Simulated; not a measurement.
**C6H8: reading failed and doubtful runs**

Aim: try 3 inputs for C6H8 as typed, read how each ends, and find what has to change.

Method: the settings change from run to run; program: unnamed code, Gaussian basis.

### 1 The relaxed structure

An earlier PBE0-D4 in a triple-zeta def2 set relaxation fixed the geometry.

SMILES `CC1C=CC=C1`, 14 atoms, charge 0, spin multiplicity 1.

Atoms are counted from 1 here; the program's logs count them from 0.

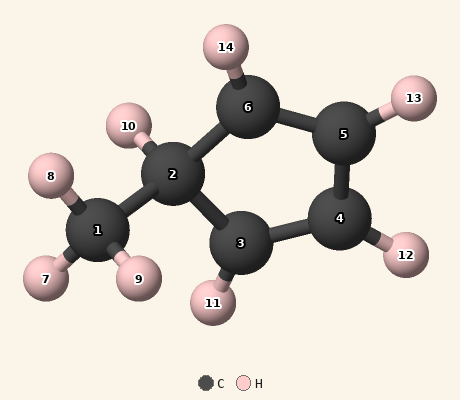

The structure; carbon dark grey, hydrogen pink; atoms are numbered from 1 in the order of the file.

Geometry (Å):

```mol
C6H8
  3D, bonds by distance, orders not assigned

 14 14  0  0  0  0  0  0  0  0999 V2000
   -1.4587   -0.9663    0.4436 C   0  0
   -0.2219   -0.5394   -0.3432 C   0  0
    1.0451   -0.5361    0.4544 C   0  0
    1.6210    0.6726    0.3795 C   0  0
    0.7927    1.5455   -0.4488 C   0  0
   -0.2800    0.8605   -0.8709 C   0  0
   -1.3495   -1.9865    0.8180 H   0  0
   -2.3516   -0.9309   -0.1845 H   0  0
   -1.6139   -0.3030    1.2970 H   0  0
   -0.0975   -1.2286   -1.1939 H   0  0
    1.4120   -1.3968    0.9979 H   0  0
    2.5488    0.9698    0.8513 H   0  0
    1.0221    2.5789   -0.6755 H   0  0
   -1.0817    1.2311   -1.4961 H   0  0
  1  2  8  0
  2  3  8  0
  3  4  8  0
  4  5  8  0
  5  6  8  0
  1  7  8  0
  1  8  8  0
  1  9  8  0
  2 10  8  0
  3 11  8  0
  4 12  8  0
  5 13  8  0
  6 14  8  0
  2  6  8  0
M  END
```

### 2 Attempt 1

in.yaml

```yaml
crystal:
  periodic: [true, true, true]
  atoms:
    - {symbol: C, position_ang: [-1.342048, -0.888965, 0.408141]}
    - {symbol: C, position_ang: [-0.204107, -0.496206, -0.315751]}
    - {symbol: C, position_ang: [0.961533, -0.493206, 0.418023]}
    - {symbol: C, position_ang: [1.491290, 0.618762, 0.349144]}
    - {symbol: C, position_ang: [0.729253, 1.421880, -0.412898]}
    - {symbol: C, position_ang: [-0.257584, 0.791667, -0.801271]}
    - {symbol: H, position_ang: [-1.241497, -1.827568, 0.752571]}
    - {symbol: H, position_ang: [-2.163429, -0.856445, -0.169780]}
    - {symbol: H, position_ang: [-1.484747, -0.278738, 1.193276]}
    - {symbol: H, position_ang: [-0.089711, -1.130286, -1.098365]}
    - {symbol: H, position_ang: [1.299081, -1.285073, 0.918026]}
    - {symbol: H, position_ang: [2.344939, 0.892235, 0.783199]}
    - {symbol: H, position_ang: [0.940295, 2.372594, -0.621496]}
    - {symbol: H, position_ang: [-0.995136, 1.132579, -1.376414]}
basis:
  gaussian: {orbitals: def2-TZVP}
hamiltonian: {xc: {name: wB97X}}
output: {forces: true}
```

Started as:

```sh
$ dft run in.yaml --threads 4 --pin off --events-out ev --progress --plain --max-ram 10444MiB
```

What it wrote:

```text
Error: YAML parse error: error: line 2 column 3: crystal: missing field `lattice` (a structure is typed as `lattice` and `atoms`, a molecule's as `atoms` in Å alone, or read from a run's directory, `checkpoint`)
 --> <input>:2:3
  |
1 | crystal:
2 |   periodic: [true, true, true]
  |   ^ crystal: missing field `lattice` (a structure is typed as `lattice` and `atoms`, a molecule's as `atoms` in Å alone, or read from a run's directory, `checkpoint`)
3 |   atoms:
4 |     - {symbol: C, position_ang: [-1.342048, -0.888965, 0.408141]}
  |
```

Wall time 0.05 s (4 threads of AMD EPYC, shared host).

Diagnosis: Refused before any calculation. The molecule is marked periodic without a cell. Its coordinates are also moved off the relaxed structure. To mend it, set periodic to false, or give a lattice.

### 3 Attempt 2

in.yaml

```yaml
crystal:
  periodic: [false, false, false]
  atoms:
    - {symbol: C, position_ang: [-1.458747, -0.966266, 0.443632]}
    - {symbol: C, position_ang: [-0.221856, -0.539355, -0.343208]}
    - {symbol: C, position_ang: [1.045144, -0.536094, 0.454372]}
    - {symbol: C, position_ang: [1.620967, 0.672567, 0.379505]}
    - {symbol: C, position_ang: [0.792666, 1.545522, -0.448802]}
    - {symbol: C, position_ang: [-0.279982, 0.860508, -0.870947]}
    - {symbol: H, position_ang: [-1.349453, -1.986487, 0.818012]}
    - {symbol: H, position_ang: [-2.351553, -0.930919, -0.184544]}
    - {symbol: H, position_ang: [-1.613855, -0.302976, 1.297039]}
    - {symbol: H, position_ang: [-0.097512, -1.228572, -1.193875]}
    - {symbol: H, position_ang: [1.412044, -1.396819, 0.997854]}
    - {symbol: H, position_ang: [2.548846, 0.969821, 0.851303]}
    - {symbol: H, position_ang: [1.022059, 2.578907, -0.675540]}
    - {symbol: H, position_ang: [-1.081669, 1.231064, -1.496102]}
basis:
  gaussian: {orbitals: "6-31G*"}
magnetization: {spin_polarized: true, initial_magnetization: 0}
hamiltonian: {xc: {name: TPSS}, dispersion: d4}
output: {forces: true}
```

Same command.

What it wrote:

```text
Error: YAML parse error: error: line 21 column 19: hamiltonian.xc: no functional is named "TPSS"; the names, which are not case-sensitive, are SVWN5, SPW92, PBE, PBE0, PBEsol, revPBE, revPBE0, RPBE, rPW86-PBE, HSE06, wPBEh, LC-wPBE, HISS, HF, BLYP, B3LYP, B3LYP5, BHLYP, CAM-B3LYP, r2SCAN, r2SCANh, r2SCAN0, r2SCAN50, B97, wB97, wB97X, wB97X-V, B97M-V, wB97M-V, B2PLYP, B2GP-PLYP, PBE0-DH, PBE-QIDH
  --> <input>:21:19
   |
19 |   gaussian: {orbitals: "6-31G*"}
20 | magnetization: {spin_polarized: true, initial_magnetization: 0}
21 | hamiltonian: {xc: {name: TPSS}, dispersion: d4}
   |                   ^ hamiltonian.xc: no functional is named "TPSS"; the names, which are not case-sensitive, are SVWN5, SPW92, PBE, PBE0, PBEsol, revPBE, revPBE0, RPBE, rPW86-PBE, HSE06, wPBEh, LC-wPBE, HISS, HF, BLYP, B3LYP, B3LYP5, BHLYP, CAM-B3LYP, r2SCAN, r2SCANh, r2SCAN0, r2SCAN50, B97, wB97, wB97X, wB97X-V, B97M-V, wB97M-V, B2PLYP, B2GP-PLYP, PBE0-DH, PBE-QIDH
22 | output: {forces: true}
   |
```

It took 0.05 s on 4 threads of AMD EPYC, shared host.

Diagnosis: Refused before any calculation. The method's name isn't one that the program takes here. Fix: name a functional that the program knows.

### 4 Attempt 3

in.yaml

```yaml
crystal:
  periodic: [false, false, false]
  atoms:
    - {symbol: C, position_ang: [-1.467795, -0.970789, 0.433693]}
    - {symbol: C, position_ang: [-0.232610, -0.550933, -0.307263]}
    - {symbol: C, position_ang: [1.129701, -0.502309, 0.472364]}
    - {symbol: C, position_ang: [1.632476, 0.694839, 0.411391]}
    - {symbol: C, position_ang: [0.799351, 1.537022, -0.466680]}
    - {symbol: C, position_ang: [-0.315835, 0.868945, -0.898125]}
    - {symbol: H, position_ang: [-1.305104, -1.996913, 0.798203]}
    - {symbol: H, position_ang: [-2.338356, -0.958842, -0.180458]}
    - {symbol: H, position_ang: [-1.610888, -0.346214, 1.279150]}
    - {symbol: H, position_ang: [-0.100768, -1.259830, -1.202581]}
    - {symbol: H, position_ang: [1.411346, -1.404065, 0.944880]}
    - {symbol: H, position_ang: [2.591315, 0.959267, 0.830539]}
    - {symbol: H, position_ang: [1.010170, 2.557532, -0.687356]}
    - {symbol: H, position_ang: [-1.034670, 1.197055, -1.568343]}
basis:
  gaussian: {orbitals: def2-mTZVP}
hamiltonian: {xc: {name: HSE06}}
smearing: {width: 0.1}
output: {forces: true}
```

Same command.

What it wrote:

```text
Error: YAML parse error: error: line 21 column 1: unknown field `smearing`, expected one of crystal, accuracy, basis, kpoints, hamiltonian, magnetization, projection, total_charge, correlation, batch, efield, external_charges, scf, relax, neb, saddle, md, ramp, phonons, dielectric, real_time, elastic, magnetic_configurations, gw, evaluate, workflow, output, checkpoint, execution
  --> <input>:21:1
   |
19 |   gaussian: {orbitals: def2-mTZVP}
20 | hamiltonian: {xc: {name: HSE06}}
21 | smearing: {width: 0.1}
   | ^ unknown field `smearing`, expected one of crystal, accuracy, basis, kpoints, hamiltonian, magnetization, projection, total_charge, correlation, batch, efield, external_charges, scf, relax, neb, saddle, md, ramp, phonons, dielectric, real_time, elastic, magnetic_configurations, gw, evaluate, workflow, output, checkpoint, execution
22 | output: {forces: true}
   |
```

It took 0.05 s on 4 threads of AMD EPYC, shared host.

**Diagnosis.** Refused before any calculation. The input holds a key that doesn't belong there. Its coordinates are also moved off the relaxed structure. To mend it, remove the key, or spell it as the input reference has it.

### 5 Summary

| attempt | level | ended | cause | time |
| --- | --- | --- | --- | --- |
| 1 | wB97X/def2-TZVP | refused | the molecule is marked periodic without a cell | 0.05 s |
| 2 | TPSS/6-31G* | refused | the method's name isn't one that the program takes here | 0.05 s |
| 3 | HSE06/def2-mTZVP | refused | the input holds a key that doesn't belong there | 0.05 s |

In words: 3 refused. A refusal costs next to no computing time.
